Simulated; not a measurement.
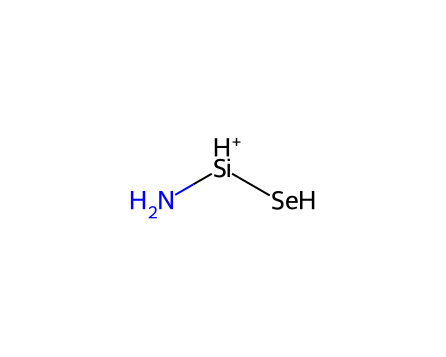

Source: calculation with the program.

2D structure. State: charge +1, singlet.

**Transcribe the drawing into SMILES.**

N[SiH+][SeH]

**What is the molecular formula?**

H4NSeSi, charge +1.

**An optimisation with PBE0-D4/def2-TZVP gave a structure of which point group?**

Cs.

The PBE0-D4/def2-TZVP relaxation behind this (7 atoms in its input) needed 16 s (wall time) on 2 threads of Intel Xeon Platinum 8488C. The host was shared, and the program was a development build.
